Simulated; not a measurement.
**1T-CaF2 bilayer (AB) in a perpendicular field**

What dipole does a perpendicular field induce in the 1T-CaF2 bilayer (AB), and does the gap follow? A positive field points along +c.

Program: an electronic-structure code. Level of theory: plane-wave DFT, PBE-D4, built-in PAW, in the first sound run; inputs show where later runs differ. Results are calculated unless marked as measured.

## Step 1: Set-up

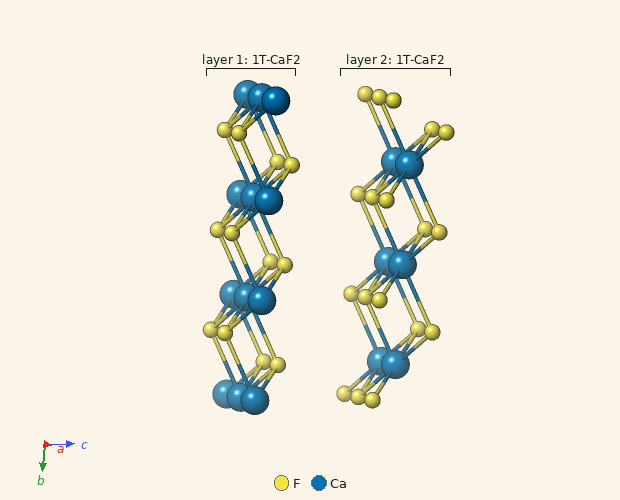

The starting structure, seen from the side, with the c axis across the page (fluorine yellow, calcium blue). 2×3×1 cells are drawn. Bonds to atoms that aren't drawn are left out. Some periodic images of atoms are drawn too.

The cell holds 6 atoms: 4 F and 2 Ca. Its edges and angles: a = 3.580 Å, b = 3.580 Å, c = 43.776 Å, α = 90.0°, β = 90.0°, γ = 120.0°. Regions: layer 1: 1T-CaF2, 3 atoms (2 F and 1 Ca); layer 2: 1T-CaF2, 3 atoms (2 F and 1 Ca). Vacuum lies along c.

## Step 2: Relaxation

The starting cell is a guess, so the in-plane lattice and the atoms are relaxed first, with the slab cut off from its images along the normal.

The input, input.yaml:

```yaml
crystal:
  lattice:
    - [3.58, 0.0, 0.0]
    - [-1.79, 3.1003709455, 0.0]
    - [0.0, 0.0, 43.7758904597]
  atoms:
    - { symbol: F, position: [0.6666666667, 0.3333333333, 0.4271757765] }
    - { symbol: Ca, position: [0.0, 0.0, 0.4481684418] }
    - { symbol: F, position: [0.3333333333, 0.6666666667, 0.469161107] }
    - { symbol: F, position: [0.0, 0.0, 0.530838893] }
    - { symbol: Ca, position: [0.3333333333, 0.6666666667, 0.5518315582] }
    - { symbol: F, position: [0.6666666667, 0.3333333333, 0.5728242235] }
  periodic: [true, true, false]
kpoints:
  mp_grid: { grid: [12, 12, 1] }
hamiltonian:
  xc: pbe
  dispersion: d4
scf:
  occupations: { method: fermi_dirac, width: 0.05 }
  convergence: { dr2_threshold: 1.0e-09 }
relax:
  f_tol: 0.004
  max_steps: 90
  cell: {}
output:
  write_potential: true
  write_density: true
  volumetric_format: npy
```

On the command line:

```sh
$ dft run input.yaml --threads 4 --pin off --max-ram 6144MiB --backend cpu --events-out ev --progress --plain --runs-dir out
```

Numbers of over 12 decimals in the logs are rounded to 6 here.

The program printed:

```text
Warning: relax.cell: scf.convergence.dr2_threshold = 1e-9 eV is looser than the 2.23738849765e-10 eV advised for a relaxation that steers and ends on the stress (1e-10 eV for each atom of the cell: 6, times the square of relax.cell.stress_2d_tol = 0.05 N/m over 16.4 Å (the atoms' height at the walk's start and 5 Å past either face), 3.053e-2 GPa, over a crystal's default 0.05). What an SCF threshold leaves in a stress goes as its square root, and in the free energy as the threshold itself, and one threshold admits the most on a small cell: [figures from the program's tests cut] Set scf.convergence.dr2_threshold to 2.23738849765e-10 eV or tighter. [rest of the remark cut]
Engine: dft, x86_64-unknown-linux-gnu
Pseudopotentials: kind: paw
Pseudopotential: F, paw, valence charge 7, recommended cutoff 420 eV (normal), F.paw
Pseudopotential: Ca, paw, valence charge 10, recommended cutoff 420 eV (normal), Ca.paw
Functional definition: PBE
  parameter kappa = 0.804
  parameter beta = 0.066725
  exchange = pbe_x(kappa = kappa, mu = beta*pi^2/3)
  correlation = pbe_c(beta = beta)
Crystal: 6 atoms, lattice volume = 485.883 Å³
Basis set: ecut = 420 eV, 9333 PW (Γ), exchange–correlation on 48×48×600 points (8 copies of the dense FFT grid, shifted against one another)
Bands: 30, of which v1, the nominal top of the filled ones, is band 24 counted from 1 (23 counted from 0)
Symmetry: 12 space group operations
Space group: P-3m1 (ITA 164), of the structure as read, at distance tolerance 7.9e-5 Å
k-points: 19 of 144
Non-local potential: F, projectors of the file, l = 0: 2, l = 1: 2, l = 2: 1
Non-local potential: Ca, projectors of the file, l = 0: 3, l = 1: 2, l = 2: 2
PAW form: soft (Blöchl's): semilocal exchange-correlation on the pseudo side does not see the compensation charge
PAW one-centre angular grid: F, 110 points (default); XC on 64 Gauss nodes
PAW one-centre angular grid: Ca, 110 points (default); XC on 64 Gauss nodes
Initial density: superposition of atomic densities (neutral atoms: chi_scale 0, normalization atom), corrected by the library's trained network
Initial wavefunctions: pseudopotential atomic-orbital guess
Functional: x = pbe(κ = 0.804, μ = 0.219515), c = pbe(β = 0.066725)
SCF iter   1: F=—  HF=-6879.246342 eV  |F-HF|=—  |Δ(HF+E_count)|=         —  Δρ=1.02e-3  dr2=5.32e-3  ethr=1.77e-3  ⟨swp⟩=20.3  Hψ=5305  notcnv=0
preconditioner: auto → Resta (q_TF=auto, 1.855 Å⁻¹)  ε∞=1.4  [insulator: Δε(μ)=6.995 eV  Ē_g=17.589 eV  σ=0.050 eV  W_gap=1.00  n_scr=24 (ndim 8)  ℏωp=11.2 eV  f_vac=0.794  D(μ)=0.00/eV (n_scr^D=0)  ε∞_Penn≈1.4  vacuum switching on, ρ_ref=2.2e-2 e/Å³]
SCF iter   2: F=—  HF=-6879.251016 eV  |F-HF|=—  |Δ(HF+E_count)|=   4.67e-3  Δρ=1.22e-3  dr2=4.62e-3  ethr=1.11e-5  ⟨swp⟩=3.1  Hψ=1501  notcnv=0  defer=32
SCF iter   3: F=—  HF=-6879.249892 eV  |F-HF|=—  |Δ(HF+E_count)|=   1.12e-3  Δρ=3.24e-4  dr2=3.42e-4  ethr=9.62e-6  ⟨swp⟩=2.0  Hψ=774  notcnv=0  defer=32
SCF iter   4: F=—  HF=-6879.250079 eV  |F-HF|=—  |Δ(HF+E_count)|=   1.88e-4  Δρ=9.92e-5  dr2=3.73e-5  ethr=7.13e-7  ⟨swp⟩=3.0  Hψ=1200  notcnv=0  defer=32
SCF iter   5: F=—  HF=-6879.250123 eV  |F-HF|=—  |Δ(HF+E_count)|=   4.34e-5  Δρ=4.08e-5  dr2=7.03e-6  ethr=7.77e-8  ⟨swp⟩=2.8  Hψ=990  notcnv=0  defer=32
SCF iter   6: F=—  HF=-6879.250126 eV  |F-HF|=—  |Δ(HF+E_count)|=   3.08e-6  Δρ=2.26e-5  dr2=1.95e-6  ethr=1.46e-8  ⟨swp⟩=3.1  Hψ=1038  notcnv=0  defer=32
SCF iter   7: F=—  HF=-6879.250087 eV  |F-HF|=—  |Δ(HF+E_count)|=   3.85e-5  Δρ=1.01e-5  dr2=4.11e-7  ethr=4.07e-9  ⟨swp⟩=2.2  Hψ=819  notcnv=0  defer=33
SCF iter   8: F=—  HF=-6879.250087 eV  |F-HF|=—  |Δ(HF+E_count)|=   5.53e-8  Δρ=9.29e-7  dr2=2.15e-9  ethr=8.56e-10  ⟨swp⟩=3.1  Hψ=1113  notcnv=0  defer=33
SCF iter   9: F=-6879.250087 eV  HF=-6879.250087 eV  |F-HF|=3.51e-10  |Δ(HF+E_count)|=   1.10e-9  Δρ=3.76e-7  dr2=5.26e-10  ethr=2.08e-12  ⟨swp⟩=10.7  Hψ=4242  notcnv=0
SCF 1 converged in 9 iterations: F = -6879.250087 eV  dr2 = 5.26e-10
  greatest PAW one-centre occupation: 0.995 electrons in one spin orbital (limit 2), on the Ca atom at site 4 (counted from 0), in its partial waves of l = 0
relax step   1: F+E_penalty+E_count = -6879.25008738 eV  Δ(F+E_penalty+E_count) = +0.000e0 eV  max|allowed force component| = 3.521e-1 eV/Å  Δτ_max = 0.0000 Å  P = +2.501 N/m  Ω = 485.883 Å³  fix = [c, alpha, beta]  reactions: c +0.000 N/m  (9 SCF iters, accepted)
Crystal: 6 atoms, lattice volume = 486.784 Å³
Initial density: handed on by an earlier stage of this run
Initial wavefunctions: those handed on with the density
iter 1 solved again at ethr=5.42e-4 eV; its pass at ethr=3.10e-3 eV (dr2=2.60e-1 eV) is discarded
SCF iter   1: F=—  HF=-6879.395777 eV  |F-HF|=—  |Δ(HF+E_count)|=         —  Δρ=6.34e-3  dr2=2.62e-1  ethr=5.42e-4  ⟨swp⟩=2.1  Hψ=4258  notcnv=0
preconditioner: auto → Resta (q_TF=auto, 1.854 Å⁻¹)  ε∞=1.4  [insulator: Δε(μ)=7.035 eV  Ē_g=17.645 eV  σ=0.050 eV  W_gap=1.00  n_scr=24 (ndim 8)  ℏωp=11.2 eV  f_vac=0.804  D(μ)=0.00/eV (n_scr^D=0)  ε∞_Penn≈1.4  vacuum switching on, ρ_ref=2.3e-2 e/Å³]
SCF iter   2: F=—  HF=-6879.334395 eV  |F-HF|=—  |Δ(HF+E_count)|=   6.14e-2  Δρ=2.75e-3  dr2=3.01e-2  ethr=5.42e-4  ⟨swp⟩=4.2  Hψ=1134  notcnv=0
SCF iter   3: F=—  HF=-6879.336185 eV  |F-HF|=—  |Δ(HF+E_count)|=   1.79e-3  Δρ=1.63e-3  dr2=9.36e-3  ethr=6.28e-5  ⟨swp⟩=3.4  Hψ=1337  notcnv=0  defer=32
SCF iter   4: F=—  HF=-6879.335321 eV  |F-HF|=—  |Δ(HF+E_count)|=   8.64e-4  Δρ=4.87e-4  dr2=5.98e-4  ethr=1.95e-5  ⟨swp⟩=2.7  Hψ=965  notcnv=0  defer=32
SCF iter   5: F=—  HF=-6879.335456 eV  |F-HF|=—  |Δ(HF+E_count)|=   1.35e-4  Δρ=1.30e-4  dr2=4.94e-5  ethr=1.25e-6  ⟨swp⟩=3.2  Hψ=1076  notcnv=0  defer=32
SCF iter   6: F=—  HF=-6879.335505 eV  |F-HF|=—  |Δ(HF+E_count)|=   4.87e-5  Δρ=4.12e-5  dr2=4.79e-6  ethr=1.03e-7  ⟨swp⟩=2.8  Hψ=967  notcnv=0  defer=32
SCF iter   7: F=—  HF=-6879.335474 eV  |F-HF|=—  |Δ(HF+E_count)|=   3.10e-5  Δρ=1.39e-5  dr2=4.08e-7  ethr=9.98e-9  ⟨swp⟩=3.1  Hψ=1131  notcnv=0  defer=34
SCF iter   8: F=—  HF=-6879.335474 eV  |F-HF|=—  |Δ(HF+E_count)|=   2.61e-7  Δρ=2.80e-6  dr2=2.33e-8  ethr=8.50e-10  ⟨swp⟩=2.8  Hψ=1115  notcnv=0  defer=34
SCF iter   9: F=-6879.335474 eV  HF=-6879.335474 eV  |F-HF|=3.06e-10  |Δ(HF+E_count)|=   7.57e-9  Δρ=5.41e-7  dr2=7.68e-10  ethr=2.08e-12  ⟨swp⟩=9.3  Hψ=4799  notcnv=0
SCF 2 converged in 9 iterations: F = -6879.335474 eV  dr2 = 7.68e-10
[...]
relax step  11: F+E_penalty+E_count = -6879.57166182 eV  Δ(F+E_penalty+E_count) = -3.298e-2 eV  max|allowed force component| = 1.192e-3 eV/Å  Δτ_max = 0.0000 Å  P = +0.649 N/m  Ω = 518.932 Å³  fix = [c, alpha, beta]  reactions: c +0.000 N/m  stress off target by 6.49e-1 N/m on what of the cell is left free  SCF on the basis re-selected at this cell (its energy is not comparable with the rows above)  (8 SCF iters)
relax step  12: F+E_penalty+E_count = -6879.57145951 eV  Δ(F+E_penalty+E_count) = +2.023e-4 eV  max|allowed force component| = 3.891e-3 eV/Å  Δτ_max = 0.0204 Å  P = +0.119 N/m  Ω = 524.270 Å³  energy of the carried Pulay correction = -3.159e-3 eV  fix = [c, alpha, beta]  reactions: c +0.000 N/m  (8 SCF iters, accepted)
relax step  13: F+E_penalty+E_count = -6879.57072987 eV  Δ(F+E_penalty+E_count) = +7.296e-4 eV  max|allowed force component| = 8.060e-4 eV/Å  Δτ_max = 0.0064 Å  P = +0.002 N/m  Ω = 525.645 Å³  energy of the carried Pulay correction = -4.021e-3 eV  fix = [c, alpha, beta]  reactions: c +0.000 N/m  (7 SCF iters, accepted)
iter 1 solved again at ethr=3.68e-6 eV; its pass at ethr=3.10e-3 eV (dr2=1.76e-3 eV) is discarded
SCF iter   1: F=—  HF=-6879.575206 eV  |F-HF|=—  |Δ(HF+E_count)|=         —  Δρ=6.25e-5  dr2=2.91e-6  ethr=3.68e-6  ⟨swp⟩=4.4  Hψ=7038  notcnv=0
eigensolver tolerance schedule: the retry pair's looser diagonalisation over-reported the residual by 605.13 of it (diagonalisation noise at 2.55 of the residual, at the tolerance the schedule requests for it); recorded, not acted on — ethr = c·dr2/N_el stays at c = 1.0e-1
preconditioner: auto → Resta (q_TF=auto, 1.831 Å⁻¹)  ε∞=1.4  [insulator: Δε(μ)=6.975 eV  Ē_g=17.613 eV  σ=0.050 eV  W_gap=1.00  n_scr=24 (ndim 8)  ℏωp=10.7 eV  f_vac=0.823  D(μ)=0.00/eV (n_scr^D=0)  ε∞_Penn≈1.4  vacuum switching on, ρ_ref=2.2e-2 e/Å³]
SCF iter   2: F=—  HF=-6879.574894 eV  |F-HF|=—  |Δ(HF+E_count)|=   3.12e-4  Δρ=2.70e-5  dr2=1.01e-6  ethr=6.06e-9  ⟨swp⟩=4.3  Hψ=1640  notcnv=0
SCF iter   3: F=—  HF=-6879.574971 eV  |F-HF|=—  |Δ(HF+E_count)|=   7.64e-5  Δρ=1.42e-5  dr2=1.56e-7  ethr=2.11e-9  ⟨swp⟩=2.8  Hψ=930  notcnv=0
SCF iter   4: F=—  HF=-6879.575010 eV  |F-HF|=—  |Δ(HF+E_count)|=   3.89e-5  Δρ=1.18e-6  dr2=2.50e-9  ethr=3.24e-10  ⟨swp⟩=2.8  Hψ=1227  notcnv=0
iter 5 met the thresholds in force, and the SCF goes on: an eigenvalue changes by 9.57 meV, over its tolerance of 1.06 meV (output.eigenvalues, Limitations)
SCF iter   5: F=-6879.575010 eV  HF=-6879.575010 eV  |F-HF|=1.46e-7  |Δ(HF+E_count)|=   4.84e-7  Δρ=4.91e-7  dr2=6.61e-10  ethr=2.08e-12  ⟨swp⟩=24.6  Hψ=5564  notcnv=0
iter 6 met the thresholds in force, and the SCF goes on: an eigenvalue changes by 6.70 meV, over its tolerance of 1.02 meV (output.eigenvalues, Limitations)
SCF iter   6: F=-6879.575010 eV  HF=-6879.575010 eV  |F-HF|=4.83e-8  |Δ(HF+E_count)|=   9.82e-8  Δρ=1.69e-7  dr2=6.28e-11  ethr=1.38e-12  ⟨swp⟩=8.7  Hψ=3813  notcnv=0
Mixer restart at iter 6: flushing history
SCF iter   7: F=-6879.575010 eV  HF=-6879.575010 eV  |F-HF|=2.15e-10  |Δ(HF+E_count)|=   4.84e-8  Δρ=2.01e-7  dr2=1.54e-10  ethr=1.00e-12  ⟨swp⟩=8.6  Hψ=3776  notcnv=0
SCF 14 converged in 7 iterations: F = -6879.575010 eV  dr2 = 1.54e-10
relax step  14: F+E_penalty+E_count = -6879.57501016 eV  Δ(F+E_penalty+E_count) = -4.280e-3 eV  max|allowed force component| = 7.928e-4 eV/Å  Δτ_max = 0.0000 Å  P = +0.037 N/m  Ω = 525.645 Å³  fix = [c, alpha, beta]  reactions: c +0.000 N/m  stress off target by 3.75e-2 N/m on what of the cell is left free  SCF on the basis re-selected at this cell (its energy is not comparable with the rows above)  (7 SCF iters)
basis re-selected at this cell: Δ(F+E_penalty+E_count) = -4.280e-3 eV, ΔP = +0.035 N/m vs the last step (what re-selecting the basis moved, of the pressure what is left beyond the Pulay correction that the steps carried, after the strain that the cell walked since its last selection, with what the two solves' SCF thresholds leave and, on support functions, any second-order correction that the steps lacked; it is no m [...]
WARN: The output density's exchange-correlation potential varies sharply where the density is thin. Do not read a vacuum level from v_tot or v_xc, or from such a field of the output density. On a cell that repeats whose density bears no net charge and no dipole along the vacuum's axis use v_es (v_loc + v_h of the components); under efield.dipole_correction with no amplitude use v_es + v_field, which holds any externa [...]
SCF converged after 7 iterations
an eigenvalue changed by more than its tolerance at an iteration that met the thresholds in force, so the SCF went on 2 times, its first undamped step at iteration 6: the last check found none over its tolerance
Free energy (F): -6879.575010 eV
Harris-Foulkes:  -6879.575010 eV  (|F-HF|=2.15e-10)
Internal energy: -6879.575010 eV  (E = F + TS)
E sigma→0 (E₀):  -6879.575010 eV
Fermi energy:    -4.885503 eV
--- Per-component energies (eV) ---
  E_band       = -931.718753
  E_kinetic    = 1386.518128
  E_local      = -157040.007288  (includes V_loc(G=0)·N_el)
  E_nonlocal   = 420.166316
  E_hartree    = 77725.731737
  E_xc         = -597.520686
  E_vxc        = -756.409679  (∫ρ·V_xc dr)
  E_paw        = -2518.949768  (= ΣΔE_a)
  E_vpaw       = -393.458819  (= ΣTr[D̂ρ^β])
  E_aug_tail   = 0.008246  (compensation charges beyond the density's cutoff)
  E_ewald      = 73744.927639
  E_disp       = -0.449334  (pairwise vdW)
  E_smearing   = -0.000000  (= −TS)
  E_closure    = -0.000000  (closes the sum)
  Σ components = -6879.575010   (vs F -6879.575010, Δ=0.00e0)
--- Forces (eV/Å), atoms counted from 1 ---
  atom   1  F      0.00000000    -0.00000000    -0.00000587
  atom   2  Ca     0.00000000     0.00000000    -0.00079277
  atom   3  F     -0.00000000     0.00000000     0.00032295
  atom   4  F      0.00000000    -0.00000000    -0.00032295
  atom   5  Ca     0.00000000    -0.00000000     0.00079277
  atom   6  F     -0.00000000     0.00000000     0.00000587
  max |Σ_I F_I| component: 4.63e-18 eV/Å
--- 2D stress c σ (N/m, compression-positive) ---
        0.037485      -0.000000       0.000000
        0.000000       0.037485       0.000000
        0.000000       0.000000       0.000000
  P = ½ c Tr σ = 0.0375 N/m
--- Band table (eV; the first three rows and the last of 19) ---
  k-point 0: bands = [... 20 lower, -8.8625, -8.7200, -8.6762, -8.6762, -1.4948 (-1.4948°), -1.0978 (-1.0978°), 0.0330 (-0.0096°?), 0.1117, ... 2 higher]
  k-point 1: bands = [... 20 lower, -8.8854, -8.6910, -8.6831, -8.6692, -1.3620 (-1.3620°), -1.0023 (-1.0023°), 0.1332 (0.0912°?), 0.2114, ... 2 higher]
  k-point 2: bands = [... 20 lower, -8.8689, -8.7094, -8.6598, -8.6196, -1.0020 (-1.0020°), -0.7283 (-0.7283°), 0.3025 (0.3017°), 0.4886, ... 2 higher]
  k-point 18: bands = [... 20 lower, -8.7511, -8.7386, -8.7386, -8.5542, 0.2157, 0.5659, 0.5659, 0.8824, ... 2 higher]
  ° read free of the cell's end (the report's vacuum.weakly_bound_levels)
  °? not known for the slab's own: over its row's bound_up_to_ev there, or no deeper under its free states than its continued_xc_part_ev in size
--- Relaxed structure (12 steps of the walk, 11 accepted, 2 SCFs on fresh bases) ---
  F+E_penalty+E_count = -6879.57501016 eV   max|allowed force component| = 7.928e-4 eV/Å   (the final SCF, on the basis selected at the relaxed cell)
  cell:  # Å, volume = 525.6449 Å³
    - [3.723603, 0.0, 0]
    - [-1.861802, 3.224735, 0]
    - [0, 0, 43.7758904597]
  atoms:
    - { symbol: F, position: [0.666667, 0.333333, 0.441989] }
    - { symbol: Ca, position: [0, 0, 0.462316] }
    - { symbol: F, position: [0.333333, 0.666667, 0.482051] }
    - { symbol: F, position: [0, 0, 0.517949] }
    - { symbol: Ca, position: [0.333333, 0.666667, 0.537684] }
    - { symbol: F, position: [0.666667, 0.333333, 0.558011] }
```

The job ended after 48 s (4 threads of Intel Xeon Platinum 8488C (Sapphire Rapids), shared host; peak memory 1 GiB).

The steps of the relaxation:

| step | energy less that of the first step (eV) | largest force component (eV/Å) | volume (Å³) |
| --- | --- | --- | --- |
| 1 | 0.0000 | 0.3521 | 485.88 |
| 2 | -0.0854 | 0.1010 | 486.78 |
| 3 | -0.1698 | 0.1723 | 490.40 |
| 4 | -0.2106 | 0.4113 | 492.72 |
| 5 | -0.2816 | 0.0912 | 507.37 |
| 6 | -0.2712 | 0.1959 | 522.17 |
| 7 | -0.2874 | 0.1127 | 518.81 |
| 8 | -0.2886 | 0.0083 | 518.92 |
| 9 | -0.2886 | 0.0048 | 518.82 |
| 10 | -0.2886 | 0.0001 | 518.93 |
| 11* | -0.3216 | 0.0012 | 518.93 |
| 12 | -0.3214 | 0.0039 | 524.27 |
| 13 | -0.3206 | 0.0008 | 525.64 |
| 14* | -0.3249 | 0.0008 | 525.64 |

Relaxation steps marked * repeat the geometry before them on a plane-wave basis chosen anew for their cell, so energy and pressure can jump there. Relaxation step 6 was tried and not accepted.

The run keeps the 12 symmetry operations that it works with, so distortions that break them were not tested.

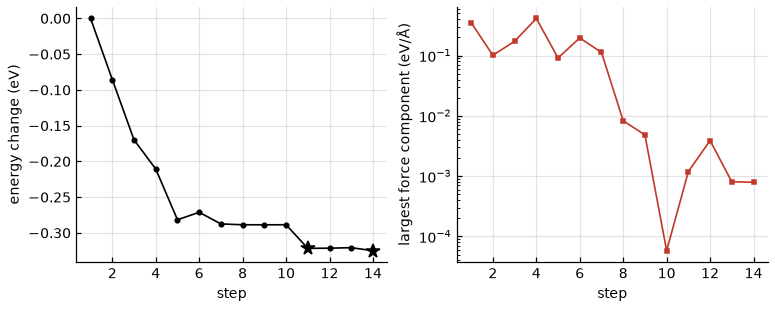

Energy and largest force along the relaxation. Stars mark steps on a basis chosen anew.

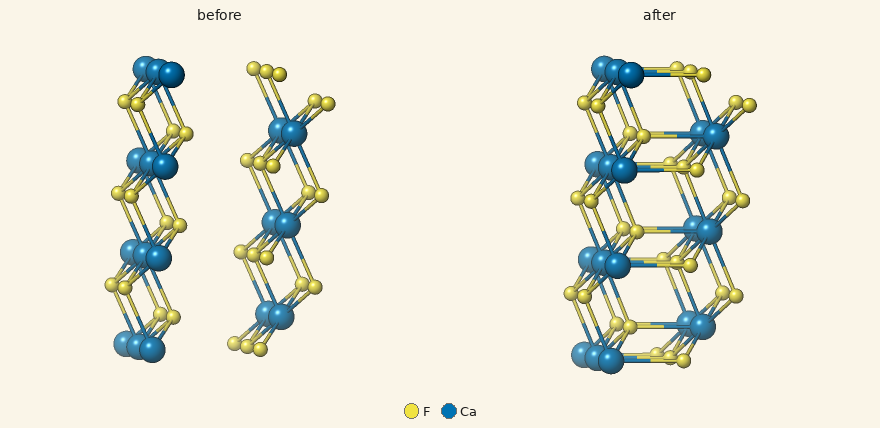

Before and after, at one scale. Bonds to atoms that aren't drawn are left out.

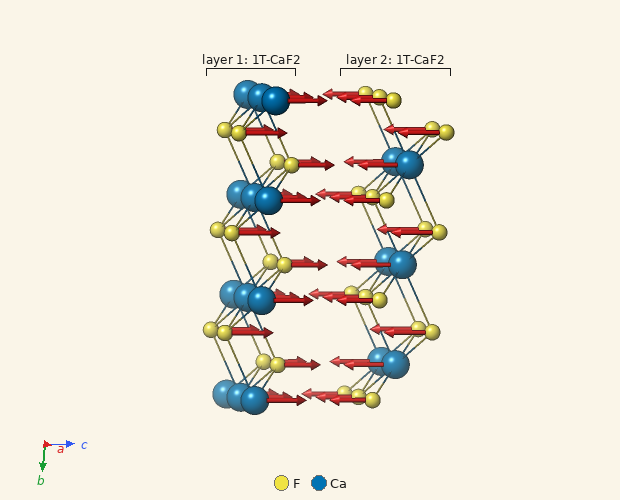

Displacements in the relaxation, exaggerated, measured against the changing cell; the longest in the cell stands for 0.65 Å. Bonds to atoms that aren't drawn are left out. 2×3×1 cells are drawn. Some periodic images of atoms are drawn too.

```csv
cell as run,before,after,change
a (Å),3.580,3.724,+4.0 %
b (Å),3.580,3.724,+4.0 %
```

The atoms that moved most (Å, along periodic axes as changes of fractional coordinates times the final cell, across vacuum about the mean position):

```
atom     dx     dy      dz  length
  F1  0.000  0.000   0.648   0.648
  F6  0.000  0.000  -0.648   0.648
 Ca5  0.000  0.000  -0.619   0.619
 Ca2  0.000  0.000   0.619   0.619
  F3  0.000  0.000   0.564   0.564
  F4  0.000  0.000  -0.564   0.564
```

The relaxed structure:

```xyz
6
Lattice="3.7236 0.0000 0.0000 -1.8618 3.2247 0.0000 0.0000 0.0000 43.7759" Properties=species:S:1:pos:R:3
F     1.8618    1.0749   19.3485
Ca    0.0000    0.0000   20.2383
F     0.0000    2.1498   21.1022
F     0.0000    0.0000   22.6737
Ca    0.0000    2.1498   23.5376
F     1.8618    1.0749   24.4274
```

Numbers from this step:

| Quantity | Value |
| --- | --- |
| gap on the k-mesh | 6.975 eV |

The lattice constant a goes from 3.580 to 3.724 Å.

(Continued in part 2 of 4.)

[Logs are printed without paths, hosts, clocks, repeated set-up lines and the standing remarks that a program may print on its own settings, such as how far it seeks lower states.]

[Hosts, paths, dates, database ids (printed as entryN), source tags and the programs' standing remarks are cut or masked in the printed files.]

[Maps of the electrostatic potential energy from the program leave out the sawtooth potential of an applied field or a dipole correction, so their vacuum need not be flat; planar profiles and work functions include it.]
